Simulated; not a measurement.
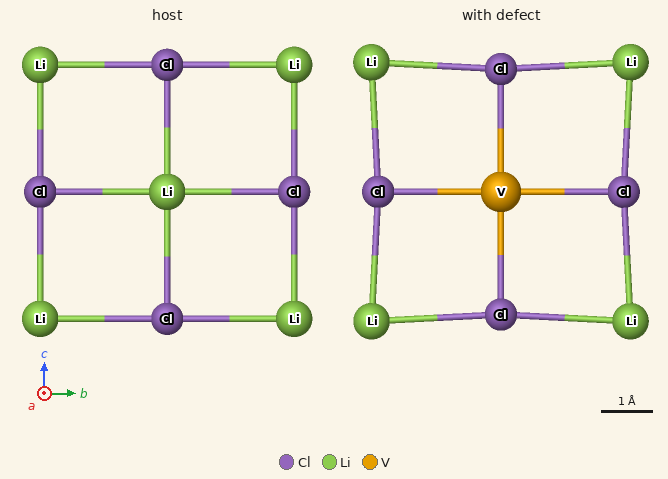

Left: perfect LiCl. Right: the same region with one point defect, after relaxing the atoms in a supercell of 64 sites. A ball-and-stick model of the atoms within 4.6 Å of one point, in a slice 5.0 Å thick across the line of sight, seen along the a axis.

Level of theory: DFT, PBEsol, PAW, plane waves. Settings: plane-wave cutoff 420 eV; k-point mesh 1 × 1 × 1; mesh shifted by (0.25, 0.25, 0.25); collinear spin. Fermi-Dirac smearing of 0.01 eV. A uniform background neutralises the charged cell. The axes drawn are those of the host's conventional cell.

Q: Which defect is it?

A: A lithium atom is replaced by vanadium.

The charge state of the cell is +1.

Q: What does the relaxation do around it?

A: In the host the Li atom has 6 Cl at 2.53 Å; the V atom ends with 6 Cl at 2.45 Å. Of the host's atoms, a chlorine atom moves furthest from its site, by 0.08 Å. The cell's net moment is 3.00 μB.

Limits of the set-up: the cell is charged, on a uniform background, and energies carry no finite-size correction.

Cost: the PBEsol relaxation behind this (64 atoms in its input) took 3.7 s (wall time) on one NVIDIA GB200 GPU, with 8 threads of Arm Neoverse V2. The machine was shared with other jobs. The program was a development build.
